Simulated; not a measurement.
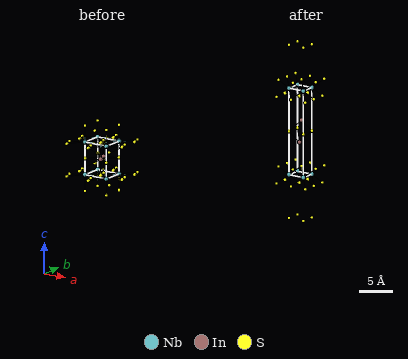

The structure of a crystal of NbIn$_{2}$S$_{3}$ (a generated structure, set up in P-3m1) (coarse preliminary run) before (left) and after (right) a relaxation, at one scale.

A ball-and-stick model of the cell of the calculation, seen slightly off an axis.

Computed with DFT PBE, scalar-relativistic, plane waves, PAW. (plane-wave cutoff 420 eV; k-point mesh 6 × 6 × 4; occupations gaussian; smearing width 0.1 eV; no spin polarisation; cell and atoms relaxed; force threshold 0.04 eV/Å; at most 70 steps)

Question: Describe what moved and what it gained.

Answer: The largest moves relative to the cell, 0.56 Å, are those of In atoms. Largest moves by element: In 0.56 Å, S 0.27 Å. Nb stays in place. Cell: a = b 5.225 → 3.518 Å (−32.7 %), c 5.042 → 13.353 Å (+164.9 %). Volume +20.1 %. Near-neighbour distances that change, for instance: In–S 2.561 → 7.078 Å, Nb–S 2.521 → 6.677 Å, In–S 2.481 → 6.275 Å, Nb–S 3.051 → 2.511 Å. Bonds break: In–S (2.48 → 6.28 Å), In–S (2.56 → 7.08 Å), Nb–S (2.52 → 6.68 Å). Among the angles between lasting bonds that change: In–S–In 117.4° → 79.0°, S–In–S 117.4° → 79.0°, In–S–In 62.6° → 101.0°. The space group stays P-3m1 (No. 164). After 43 accepted moves (52 points after the start) the energy has fallen by 589 meV per atom. Largest force component: 0.094 eV/Å at the start, 0.02 eV/Å at the end. Pressure: 0.82 GPa at the start and 0.07 GPa at the end. The line search rejected the trial steps at points 6, 20, 21, 35 of the run. The SCF was repeated 5 times at an unchanged geometry on a basis and grid sized afresh for the cell, which shifted the energy by 45.7 meV per atom at most. The run took 4.9 min on 1 thread of Arm Neoverse V2, with other jobs on the host, peak memory 0.45 GiB.
